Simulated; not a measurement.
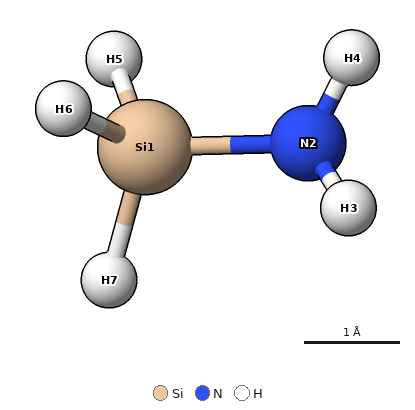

The starting structure (ball-and-stick view, seen at a tilt; atoms are numbered from 1 in the order of the input).

**Run report: SiNH₅, molecular dynamics (part 1 of 5)**

The run: molecular dynamics of SiNH₅. Method and program: RKS r2SCAN-D4/def2-SVP.

It belongs to a series of runs on one base structure; here: dynamics from the start. Figures and captions count atoms from 1; the log counts them from 0 in places.

**Input**
```yaml
crystal:
  periodic: [false, false, false]
  atoms:
    - { symbol: Si, position_ang: [0.005011, -0.007912, 0.063322] }
    - { symbol: "N", position_ang: [0.087705, -0.16656, 1.788267] }
    - { symbol: H, position_ang: [-0.77162, -0.32027, 2.308094] }
    - { symbol: H, position_ang: [0.696917, 0.457656, 2.309239] }
    - { symbol: H, position_ang: [1.400224, -0.037508, -0.467811] }
    - { symbol: H, position_ang: [-0.640895, 1.239732, -0.473467] }
    - { symbol: H, position_ang: [-0.775942, -1.165139, -0.466244] }
basis:
  gaussian: { orbitals: def2-SVP }
hamiltonian:
  xc: r2scan
  dispersion: d4
md:
  timestep: 0.5
  n_steps: 150
  ensemble: nvt_nose_hoover
  temperature: 300.0
  initial_velocities: maxwell_boltzmann
  seed: 139347
  masses: [{ species: H, mass: 10.0 }]
```

Run on 1 thread of AMD EPYC (Zen 5), 32 GiB of memory available, shared host.

Launch command:
```bash
dft run input.yaml --threads 1 --pin off --max-ram 2048MiB --backend cpu --events-out ev --progress --plain --runs-dir out
```

**What the program printed**
```
Engine: dft, x86_64-unknown-linux-gnu
Functional definition: r2SCAN
  parameter k0 = 0.174
  parameter k1 = 0.065
  parameter a1 = 4.9479
  exchange = r2scan_x(k0 = k0, k1 = k1, a1 = a1)
  correlation = r2scan_c
658 factors; their error is unknown
mean field evaluation 1: about -9438.4806 eV, gradient 5.3e1 eV
mean field evaluation 2: about -9425.2638 eV, gradient 8.7e1 eV
mean field evaluation 4: about -9444.0954 eV, gradient 1.5e0 eV
mean field evaluation 8: about -9444.0592 eV, gradient 2.1e-2 eV
mean field -9444.05916043 eV, -347.0627727324 hartree, gradient 2.0e-5 eV, S^2 0.000000; 0 other end points of the search recorded, 0 dependent functions left out
the calculation of the forces begins
reference -9444.05916894 eV, -347.0627730454 hartree; 13, 13 occupied and 44, 44 virtual orbitals, 658 factors
md step     0: t =     0.00 fs  T =   300.0 K  F+E_penalty+E_count = -9444.07850845 eV  E_kin = 0.193890 eV  conserved = -9443.88461845 eV  (23 SCF iters)
these checks for a lower state are left out or cut short: starts, cluster_reference, orbital_swaps, neighbouring_geometries, increment
658 factors; their error is unknown
mean field evaluation 16: about -9444.1031 eV, gradient 4.1e-4 eV
mean field -9444.05828209 eV, -347.0627404540 hartree, gradient 6.4e-6 eV, S^2 0.000000; 0 other end points of the search recorded, 0 dependent functions left out
the calculation of the forces begins
reference -9444.05829061 eV, -347.0627407671 hartree; 13, 13 occupied and 44, 44 virtual orbitals, 658 factors
md step     1: t =     0.50 fs  T =   298.6 K  F+E_penalty+E_count = -9444.07763183 eV  E_kin = 0.193014 eV  conserved = -9443.88461829 eV  (28 SCF iters)
[... from here on the SCF iterations and repeated set-up lines of each step are left out, up to the last step ...]
md step     2: t =     1.00 fs  T =   294.6 K  F+E_penalty+E_count = -9444.07503307 eV  E_kin = 0.190420 eV  conserved = -9443.88461342 eV  (28 SCF iters)
md step     3: t =     1.50 fs  T =   288.1 K  F+E_penalty+E_count = -9444.07079880 eV  E_kin = 0.186195 eV  conserved = -9443.88460423 eV  (28 SCF iters)
md step     4: t =     2.00 fs  T =   279.3 K  F+E_penalty+E_count = -9444.06508427 eV  E_kin = 0.180494 eV  conserved = -9443.88459135 eV  (28 SCF iters)
md step     5: t =     2.50 fs  T =   268.5 K  F+E_penalty+E_count = -9444.05810326 eV  E_kin = 0.173530 eV  conserved = -9443.88457558 eV  (28 SCF iters)
md step     6: t =     3.00 fs  T =   256.2 K  F+E_penalty+E_count = -9444.05011596 eV  E_kin = 0.165562 eV  conserved = -9443.88455820 eV  (28 SCF iters)
md step     7: t =     3.50 fs  T =   242.7 K  F+E_penalty+E_count = -9444.04141311 eV  E_kin = 0.156881 eV  conserved = -9443.88453923 eV  (28 SCF iters)
md step     8: t =     4.00 fs  T =   228.7 K  F+E_penalty+E_count = -9444.03230404 eV  E_kin = 0.147796 eV  conserved = -9443.88452013 eV  (28 SCF iters)
md step     9: t =     4.50 fs  T =   214.5 K  F+E_penalty+E_count = -9444.02309981 eV  E_kin = 0.138616 eV  conserved = -9443.88450170 eV  (28 SCF iters)
md step    10: t =     5.00 fs  T =   200.6 K  F+E_penalty+E_count = -9444.01409984 eV  E_kin = 0.129640 eV  conserved = -9443.88448475 eV  (28 SCF iters)
md step    11: t =     5.50 fs  T =   187.4 K  F+E_penalty+E_count = -9444.00557880 eV  E_kin = 0.121143 eV  conserved = -9443.88446999 eV  (28 SCF iters)
md step    12: t =     6.00 fs  T =   175.4 K  F+E_penalty+E_count = -9443.99777526 eV  E_kin = 0.113362 eV  conserved = -9443.88445802 eV  (28 SCF iters)
md step    13: t =     6.50 fs  T =   164.8 K  F+E_penalty+E_count = -9443.99088205 eV  E_kin = 0.106489 eV  conserved = -9443.88444931 eV  (28 SCF iters)
md step    14: t =     7.00 fs  T =   155.8 K  F+E_penalty+E_count = -9443.98503910 eV  E_kin = 0.100665 eV  conserved = -9443.88444422 eV  (28 SCF iters)
md step    15: t =     7.50 fs  T =   148.5 K  F+E_penalty+E_count = -9443.98032841 eV  E_kin = 0.095972 eV  conserved = -9443.88444275 eV  (28 SCF iters)
md step    16: t =     8.00 fs  T =   143.0 K  F+E_penalty+E_count = -9443.97677260 eV  E_kin = 0.092431 eV  conserved = -9443.88444499 eV  (24 SCF iters)
md step    17: t =     8.50 fs  T =   139.3 K  F+E_penalty+E_count = -9443.97433558 eV  E_kin = 0.090007 eV  conserved = -9443.88445054 eV  (27 SCF iters)
md step    18: t =     9.00 fs  T =   137.1 K  F+E_penalty+E_count = -9443.97292742 eV  E_kin = 0.088612 eV  conserved = -9443.88445901 eV  (27 SCF iters)
md step    19: t =     9.50 fs  T =   136.3 K  F+E_penalty+E_count = -9443.97241159 eV  E_kin = 0.088108 eV  conserved = -9443.88446976 eV  (27 SCF iters)
md step    20: t =    10.00 fs  T =   136.7 K  F+E_penalty+E_count = -9443.97261568 eV  E_kin = 0.088326 eV  conserved = -9443.88448196 eV  (27 SCF iters)
md step    21: t =    10.50 fs  T =   137.8 K  F+E_penalty+E_count = -9443.97334463 eV  E_kin = 0.089070 eV  conserved = -9443.88449466 eV  (27 SCF iters)
md step    22: t =    11.00 fs  T =   139.5 K  F+E_penalty+E_count = -9443.97439583 eV  E_kin = 0.090140 eV  conserved = -9443.88450686 eV  (27 SCF iters)
md step    23: t =    11.50 fs  T =   141.3 K  F+E_penalty+E_count = -9443.97557520 eV  E_kin = 0.091343 eV  conserved = -9443.88451754 eV  (27 SCF iters)
md step    24: t =    12.00 fs  T =   143.1 K  F+E_penalty+E_count = -9443.97671302 eV  E_kin = 0.092509 eV  conserved = -9443.88452581 eV  (27 SCF iters)
md step    25: t =    12.50 fs  T =   144.7 K  F+E_penalty+E_count = -9443.97767797 eV  E_kin = 0.093509 eV  conserved = -9443.88453095 eV  (27 SCF iters)
md step    26: t =    13.00 fs  T =   145.8 K  F+E_penalty+E_count = -9443.97838795 eV  E_kin = 0.094259 eV  conserved = -9443.88453257 eV  (27 SCF iters)
md step    27: t =    13.50 fs  T =   146.6 K  F+E_penalty+E_count = -9443.97881617 eV  E_kin = 0.094735 eV  conserved = -9443.88453062 eV  (27 SCF iters)
md step    28: t =    14.00 fs  T =   146.9 K  F+E_penalty+E_count = -9443.97899149 eV  E_kin = 0.094963 eV  conserved = -9443.88452548 eV  (27 SCF iters)
md step    29: t =    14.50 fs  T =   147.0 K  F+E_penalty+E_count = -9443.97899227 eV  E_kin = 0.095021 eV  conserved = -9443.88451791 eV  (27 SCF iters)
md step    30: t =    15.00 fs  T =   147.0 K  F+E_penalty+E_count = -9443.97893410 eV  E_kin = 0.095025 eV  conserved = -9443.88450903 eV  (27 SCF iters)
md step    31: t =    15.50 fs  T =   147.2 K  F+E_penalty+E_count = -9443.97895230 eV  E_kin = 0.095107 eV  conserved = -9443.88450016 eV  (27 SCF iters)
md step    32: t =    16.00 fs  T =   147.6 K  F+E_penalty+E_count = -9443.97918120 eV  E_kin = 0.095401 eV  conserved = -9443.88449268 eV  (27 SCF iters)
md step    33: t =    16.50 fs  T =   148.6 K  F+E_penalty+E_count = -9443.97973274 eV  E_kin = 0.096018 eV  conserved = -9443.88448782 eV  (27 SCF iters)
md step    34: t =    17.00 fs  T =   150.1 K  F+E_penalty+E_count = -9443.98067742 eV  E_kin = 0.097028 eV  conserved = -9443.88448656 eV  (24 SCF iters)
md step    35: t =    17.50 fs  T =   152.3 K  F+E_penalty+E_count = -9443.98202973 eV  E_kin = 0.098444 eV  conserved = -9443.88448925 eV  (27 SCF iters)
md step    36: t =    18.00 fs  T =   155.1 K  F+E_penalty+E_count = -9443.98374097 eV  E_kin = 0.100220 eV  conserved = -9443.88449546 eV  (27 SCF iters)
md step    37: t =    18.50 fs  T =   158.2 K  F+E_penalty+E_count = -9443.98570158 eV  E_kin = 0.102245 eV  conserved = -9443.88450546 eV  (27 SCF iters)
md step    38: t =    19.00 fs  T =   161.5 K  F+E_penalty+E_count = -9443.98774758 eV  E_kin = 0.104357 eV  conserved = -9443.88451783 eV  (27 SCF iters)
md step    39: t =    19.50 fs  T =   164.6 K  F+E_penalty+E_count = -9443.98967771 eV  E_kin = 0.106356 eV  conserved = -9443.88453131 eV  (27 SCF iters)
md step    40: t =    20.00 fs  T =   167.1 K  F+E_penalty+E_count = -9443.99127330 eV  E_kin = 0.108024 eV  conserved = -9443.88454495 eV  (28 SCF iters)
md step    41: t =    20.50 fs  T =   168.9 K  F+E_penalty+E_count = -9443.99231812 eV  E_kin = 0.109147 eV  conserved = -9443.88455656 eV  (28 SCF iters)
md step    42: t =    21.00 fs  T =   169.5 K  F+E_penalty+E_count = -9443.99262184 eV  E_kin = 0.109535 eV  conserved = -9443.88456547 eV  (28 SCF iters)
md step    43: t =    21.50 fs  T =   168.7 K  F+E_penalty+E_count = -9443.99203578 eV  E_kin = 0.109039 eV  conserved = -9443.88457088 eV  (28 SCF iters)
md step    44: t =    22.00 fs  T =   166.4 K  F+E_penalty+E_count = -9443.99046636 eV  E_kin = 0.107566 eV  conserved = -9443.88457234 eV  (28 SCF iters)
md step    45: t =    22.50 fs  T =   162.6 K  F+E_penalty+E_count = -9443.98788241 eV  E_kin = 0.105082 eV  conserved = -9443.88456976 eV  (28 SCF iters)
md step    46: t =    23.00 fs  T =   157.2 K  F+E_penalty+E_count = -9443.98431686 eV  E_kin = 0.101621 eV  conserved = -9443.88456316 eV  (28 SCF iters)
md step    47: t =    23.50 fs  T =   150.5 K  F+E_penalty+E_count = -9443.97986426 eV  E_kin = 0.097274 eV  conserved = -9443.88455344 eV  (28 SCF iters)
md step    48: t =    24.00 fs  T =   142.6 K  F+E_penalty+E_count = -9443.97467226 eV  E_kin = 0.092189 eV  conserved = -9443.88454106 eV  (28 SCF iters)
md step    49: t =    24.50 fs  T =   133.9 K  F+E_penalty+E_count = -9443.96893213 eV  E_kin = 0.086554 eV  conserved = -9443.88452680 eV  (28 SCF iters)
md step    50: t =    25.00 fs  T =   124.7 K  F+E_penalty+E_count = -9443.96286644 eV  E_kin = 0.080592 eV  conserved = -9443.88451146 eV  (28 SCF iters)
md step    51: t =    25.50 fs  T =   115.3 K  F+E_penalty+E_count = -9443.95671604 eV  E_kin = 0.074541 eV  conserved = -9443.88449593 eV  (28 SCF iters)
md step    52: t =    26.00 fs  T =   106.2 K  F+E_penalty+E_count = -9443.95072682 eV  E_kin = 0.068646 eV  conserved = -9443.88448086 eV  (24 SCF iters)
md step    53: t =    26.50 fs  T =    97.7 K  F+E_penalty+E_count = -9443.94513747 eV  E_kin = 0.063146 eV  conserved = -9443.88446702 eV  (22 SCF iters)
md step    54: t =    27.00 fs  T =    90.1 K  F+E_penalty+E_count = -9443.94016793 eV  E_kin = 0.058261 eV  conserved = -9443.88445502 eV  (22 SCF iters)
md step    55: t =    27.50 fs  T =    83.8 K  F+E_penalty+E_count = -9443.93600936 eV  E_kin = 0.054180 eV  conserved = -9443.88444537 eV  (22 SCF iters)
md step    56: t =    28.00 fs  T =    79.0 K  F+E_penalty+E_count = -9443.93281590 eV  E_kin = 0.051060 eV  conserved = -9443.88443846 eV  (21 SCF iters)
md step    57: t =    28.50 fs  T =    75.8 K  F+E_penalty+E_count = -9443.93069819 eV  E_kin = 0.049011 eV  conserved = -9443.88443454 eV  (21 SCF iters)
md step    58: t =    29.00 fs  T =    74.4 K  F+E_penalty+E_count = -9443.92971908 eV  E_kin = 0.048097 eV  conserved = -9443.88443376 eV  (21 SCF iters)
md step    59: t =    29.50 fs  T =    74.8 K  F+E_penalty+E_count = -9443.92989146 eV  E_kin = 0.048334 eV  conserved = -9443.88443609 eV  (21 SCF iters)
md step    60: t =    30.00 fs  T =    76.9 K  F+E_penalty+E_count = -9443.93117855 eV  E_kin = 0.049685 eV  conserved = -9443.88444137 eV  (21 SCF iters)
md step    61: t =    30.50 fs  T =    80.6 K  F+E_penalty+E_count = -9443.93349651 eV  E_kin = 0.052069 eV  conserved = -9443.88444929 eV  (21 SCF iters)
md step    62: t =    31.00 fs  T =    85.7 K  F+E_penalty+E_count = -9443.93671959 eV  E_kin = 0.055362 eV  conserved = -9443.88445937 eV  (21 SCF iters)
md step    63: t =    31.50 fs  T =    91.9 K  F+E_penalty+E_count = -9443.94068754 eV  E_kin = 0.059406 eV  conserved = -9443.88447103 eV  (21 SCF iters)
md step    64: t =    32.00 fs  T =    99.1 K  F+E_penalty+E_count = -9443.94521515 eV  E_kin = 0.064018 eV  conserved = -9443.88448356 eV  (28 SCF iters)
md step    65: t =    32.50 fs  T =   106.8 K  F+E_penalty+E_count = -9443.95010354 eV  E_kin = 0.069000 eV  conserved = -9443.88449618 eV  (28 SCF iters)
md step    66: t =    33.00 fs  T =   114.7 K  F+E_penalty+E_count = -9443.95515251 eV  E_kin = 0.074154 eV  conserved = -9443.88450810 eV  (28 SCF iters)
md step    67: t =    33.50 fs  T =   122.7 K  F+E_penalty+E_count = -9443.96017323 eV  E_kin = 0.079293 eV  conserved = -9443.88451854 eV  (28 SCF iters)
md step    68: t =    34.00 fs  T =   130.4 K  F+E_penalty+E_count = -9443.96500037 eV  E_kin = 0.084251 eV  conserved = -9443.88452677 eV  (28 SCF iters)
md step    69: t =    34.50 fs  T =   137.5 K  F+E_penalty+E_count = -9443.96950272 eV  E_kin = 0.088898 eV  conserved = -9443.88453244 eV  (28 SCF iters)
md step    70: t =    35.00 fs  T =   144.1 K  F+E_penalty+E_count = -9443.97359057 eV  E_kin = 0.093143 eV  conserved = -9443.88453522 eV  (28 SCF iters)
md step    71: t =    35.50 fs  T =   150.0 K  F+E_penalty+E_count = -9443.97721989 eV  E_kin = 0.096943 eV  conserved = -9443.88453505 eV  (28 SCF iters)
md step    72: t =    36.00 fs  T =   155.2 K  F+E_penalty+E_count = -9443.98039215 eV  E_kin = 0.100298 eV  conserved = -9443.88453239 eV  (24 SCF iters)
md step    73: t =    36.50 fs  T =   159.8 K  F+E_penalty+E_count = -9443.98314880 eV  E_kin = 0.103247 eV  conserved = -9443.88452771 eV  (27 SCF iters)
md step    74: t =    37.00 fs  T =   163.8 K  F+E_penalty+E_count = -9443.98556234 eV  E_kin = 0.105862 eV  conserved = -9443.88452197 eV  (27 SCF iters)
md step    75: t =    37.50 fs  T =   167.5 K  F+E_penalty+E_count = -9443.98772295 eV  E_kin = 0.108232 eV  conserved = -9443.88451604 eV  (27 SCF iters)
md step    76: t =    38.00 fs  T =   170.9 K  F+E_penalty+E_count = -9443.98972375 eV  E_kin = 0.110448 eV  conserved = -9443.88451091 eV  (27 SCF iters)
md step    77: t =    38.50 fs  T =   174.2 K  F+E_penalty+E_count = -9443.99164583 eV  E_kin = 0.112591 eV  conserved = -9443.88450763 eV  (28 SCF iters)
md step    78: t =    39.00 fs  T =   177.5 K  F+E_penalty+E_count = -9443.99354411 eV  E_kin = 0.114715 eV  conserved = -9443.88450640 eV  (28 SCF iters)
md step    79: t =    39.50 fs  T =   180.8 K  F+E_penalty+E_count = -9443.99543909 eV  E_kin = 0.116840 eV  conserved = -9443.88450770 eV  (28 SCF iters)
md step    80: t =    40.00 fs  T =   184.0 K  F+E_penalty+E_count = -9443.99731159 eV  E_kin = 0.118947 eV  conserved = -9443.88451144 eV  (28 SCF iters)
md step    81: t =    40.50 fs  T =   187.2 K  F+E_penalty+E_count = -9443.99910458 eV  E_kin = 0.120979 eV  conserved = -9443.88451762 eV  (28 SCF iters)
md step    82: t =    41.00 fs  T =   190.1 K  F+E_penalty+E_count = -9444.00072806 eV  E_kin = 0.122847 eV  conserved = -9443.88452470 eV  (28 SCF iters)
md step    83: t =    41.50 fs  T =   192.5 K  F+E_penalty+E_count = -9444.00207229 eV  E_kin = 0.124442 eV  conserved = -9443.88453224 eV  (28 SCF iters)
md step    84: t =    42.00 fs  T =   194.4 K  F+E_penalty+E_count = -9444.00301930 eV  E_kin = 0.125646 eV  conserved = -9443.88453937 eV  (28 SCF iters)
md step    85: t =    42.50 fs  T =   195.5 K  F+E_penalty+E_count = -9444.00345686 eV  E_kin = 0.126346 eV  conserved = -9443.88454533 eV  (28 SCF iters)
md step    86: t =    43.00 fs  T =   195.6 K  F+E_penalty+E_count = -9444.00329058 eV  E_kin = 0.126448 eV  conserved = -9443.88454952 eV  (28 SCF iters)
md step    87: t =    43.50 fs  T =   194.8 K  F+E_penalty+E_count = -9444.00245319 eV  E_kin = 0.125883 eV  conserved = -9443.88455160 eV  (28 SCF iters)
md step    88: t =    44.00 fs  T =   192.8 K  F+E_penalty+E_count = -9444.00091023 eV  E_kin = 0.124615 eV  conserved = -9443.88455145 eV  (28 SCF iters)
md step    89: t =    44.50 fs  T =   189.8 K  F+E_penalty+E_count = -9443.99866193 eV  E_kin = 0.122643 eV  conserved = -9443.88454919 eV  (28 SCF iters)
md step    90: t =    45.00 fs  T =   185.7 K  F+E_penalty+E_count = -9443.99574173 eV  E_kin = 0.119999 eV  conserved = -9443.88454500 eV  (24 SCF iters)
md step    91: t =    45.50 fs  T =   180.6 K  F+E_penalty+E_count = -9443.99221287 eV  E_kin = 0.116743 eV  conserved = -9443.88453934 eV  (28 SCF iters)
md step    92: t =    46.00 fs  T =   174.8 K  F+E_penalty+E_count = -9443.98816306 eV  E_kin = 0.112963 eV  conserved = -9443.88453247 eV  (28 SCF iters)
md step    93: t =    46.50 fs  T =   168.3 K  F+E_penalty+E_count = -9443.98369967 eV  E_kin = 0.108764 eV  conserved = -9443.88452469 eV  (28 SCF iters)
md step    94: t =    47.00 fs  T =   161.3 K  F+E_penalty+E_count = -9443.97894505 eV  E_kin = 0.104267 eV  conserved = -9443.88451622 eV  (27 SCF iters)
md step    95: t =    47.50 fs  T =   154.1 K  F+E_penalty+E_count = -9443.97403268 eV  E_kin = 0.099605 eV  conserved = -9443.88450727 eV  (28 SCF iters)
md step    96: t =    48.00 fs  T =   146.9 K  F+E_penalty+E_count = -9443.96910401 eV  E_kin = 0.094918 eV  conserved = -9443.88449800 eV  (21 SCF iters)
md step    97: t =    48.50 fs  T =   139.8 K  F+E_penalty+E_count = -9443.96430559 eV  E_kin = 0.090354 eV  conserved = -9443.88448859 eV  (21 SCF iters)
md step    98: t =    49.00 fs  T =   133.2 K  F+E_penalty+E_count = -9443.95978607 eV  E_kin = 0.086061 eV  conserved = -9443.88447925 eV  (21 SCF iters)
md step    99: t =    49.50 fs  T =   127.2 K  F+E_penalty+E_count = -9443.95569225 eV  E_kin = 0.082186 eV  conserved = -9443.88446987 eV  (21 SCF iters)
md step   100: t =    50.00 fs  T =   122.0 K  F+E_penalty+E_count = -9443.95216621 eV  E_kin = 0.078871 eV  conserved = -9443.88446159 eV  (21 SCF iters)
md step   101: t =    50.50 fs  T =   118.0 K  F+E_penalty+E_count = -9443.94933747 eV  E_kin = 0.076248 eV  conserved = -9443.88445441 eV  (21 SCF iters)
md step   102: t =    51.00 fs  T =   115.2 K  F+E_penalty+E_count = -9443.94731843 eV  E_kin = 0.074430 eV  conserved = -9443.88444869 eV  (21 SCF iters)
md step   103: t =    51.50 fs  T =   113.7 K  F+E_penalty+E_count = -9443.94619770 eV  E_kin = 0.073507 eV  conserved = -9443.88444492 eV  (21 SCF iters)
md step   104: t =    52.00 fs  T =   113.8 K  F+E_penalty+E_count = -9443.94603366 eV  E_kin = 0.073541 eV  conserved = -9443.88444339 eV  (21 SCF iters)
```

Run time: the r2SCAN-D4/def2-SVP dynamics run behind this (7 atoms in its input) needed 90 s of wall time on one thread of AMD EPYC 9R45 (Zen 5). The machine was shared with other jobs. The program was a development build.
